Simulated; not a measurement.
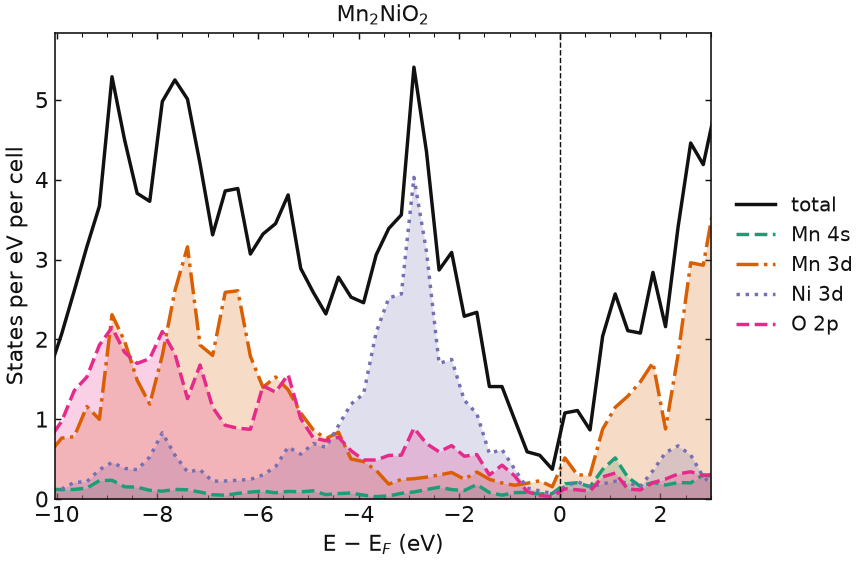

Density of states. Energies are counted from the Fermi level. The partial curves are projected on Löwdin-orthogonalised atomic shells.

Calculation on Mn2NiO2, space group P1 (No. 1), 5 atoms in the cell, a cell with substituted atoms.

DFT with PBE, PAW plane waves, Ueff = 5.98 eV on Mn d; Ueff = 3.42 eV on Ni d, 7×5×4 k mesh, 420 eV cutoff.

**What is the density of states at the Fermi level?**

It is a metal. The density of states at the Fermi level isn't well fixed here: it changes fast, and within 0.3 eV it runs from 0.37 to 1.1 per eV and cell.

**What carries the states at the Fermi level?**

By projected weight, the states within 0.3 eV of the Fermi level are Mn 3d (50 %), Mn 4s (20 %) and Ni 3d (15 %).

**Where is the centre of the Ni 3d band?**

Over the range shown, the centre of the Ni 3d weight lies 3.4 eV below the Fermi level, and about 85 % of the shell is filled.

The run is magnetic, with a net spin moment of 8.1 μB a cell, so time reversal doesn't pair the spinor levels. The structure was built from a prototype or by substitution, so it need not be a known phase. The atoms aren't at rest in this cell (largest force 5.6 eV/Å), so the relaxed material can differ. Some starting moments didn't survive the run. The cell is at 55 GPa in this functional.

The run behind this (5 atoms in its input) took 2.2 min of wall time on 2 threads (processor not recorded). The program was a development build.
